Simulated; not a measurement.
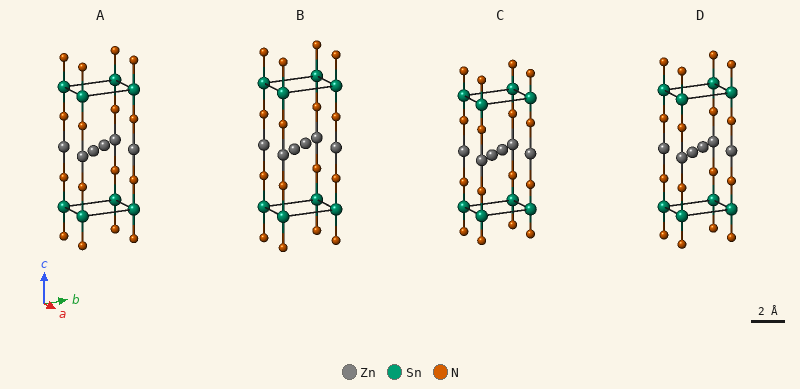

4 geometries from one relaxation of a crystal of Zn₃SnN₂ (a generated structure, set up in P6/mmm) (coarse preliminary run), in shuffled order. Style: ball-and-stick. Shown: the cell of the calculation, slightly off an axis.

These are results of DFT PBE, scalar-relativistic, plane waves, PAW, not measurements. Settings: plane-wave cutoff 420 eV; k-point mesh 6 × 6 × 4; occupations gaussian; smearing width 0.1 eV; no spin polarisation; cell and atoms relaxed; force threshold 0.04 eV/Å; at most 70 steps.

Put them in the order of the run, from the start to the converged end.

C, D, A, B. They are steps 0, 1, 2, 8, at +7.776 eV per cell of the calculation, +1.412 eV per cell of the calculation, +0.439 eV per cell of the calculation relative to the last. The largest moves relative to the cell, 0.22 Å, are those of N atoms. Zn and Sn stay in place. Cell: a = b 4.218 → 4.572 Å (+8.4 %), c 6.861 → 7.631 Å (+11.2 %). Volume +30.7 %. Some distances before and after: N–Sn 1.528 → 1.917 Å, Zn–Zn 2.435 → 2.640 Å, N–Zn 1.903 → 1.898 Å. The space group stays P6/mmm (No. 191). Over 6 accepted moves (8 points after the start) the energy falls by 7.776 eV per cell of the calculation. Largest force component: 26 eV/Å at the start, 0.038 eV/Å at the end. Pressure: 51.02 GPa at the start and 0.24 GPa at the end. The SCF was repeated twice at an unchanged geometry on a basis and grid sized afresh for the cell, which shifted the energy by 0.122 eV per cell of the calculation at most.

Cost: the PBE cell relaxation behind this (6 atoms in its input) needed 90 s of wall time on one thread of Intel Xeon Platinum 8375C (Ice Lake), with a peak memory of 0.51 GiB. The command was `dft run input.yaml --threads 1 --pin off --max-ram 2560MiB --backend cpu --events-out ev --progress --plain --runs-dir out`. The host was shared, so the time is rough. The program was a development build.
